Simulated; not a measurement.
# 1T-CaF₂ monolayer: electron bands in an electric field

1T-CaF₂ monolayer, a = 3.509 Å in the plane. An LDA calculation by the program (a plane-wave cutoff of 420 eV and 18 × 18 × 1 k-points). The field stands at right angles to the layer. Each panel has its zero at its own valence-band top.

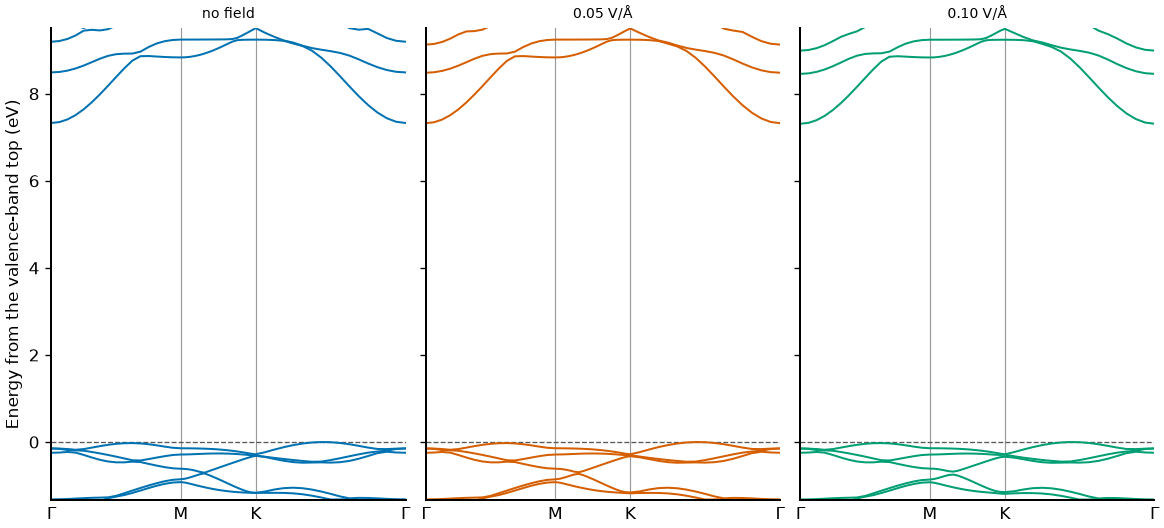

| field | gap on the path (eV) | smallest vertical gap (eV) | valence top | conduction bottom |
| --- | --- | --- | --- | --- |
| no field | 7.33 | 7.48 | between K and Γ (about 44 % of the way from K) | Γ |
| 0.05 V/Å | 7.32 | 7.47 | between K and Γ (about 44 % of the way from K) | Γ |
| 0.10 V/Å | 7.31 | 7.46 | between K and Γ (about 44 % of the way from K) | Γ |

The gap on this path changes by less than 0.02 eV. LDA as a rule gives too small a gap, so the measured one is probably larger.

Wall times of the underlying runs (LDA, CaF2, 3 atoms, k-mesh 18×18×1, cutoff 420 eV), all on 2 threads of Arm Neoverse N1, shared host:

| run | runs | wall time |
| --- | --- | --- |
| SCF, bands and DOS | 1 | 30 s |
| SCF and bands | 2 | 20 to 25 s each |
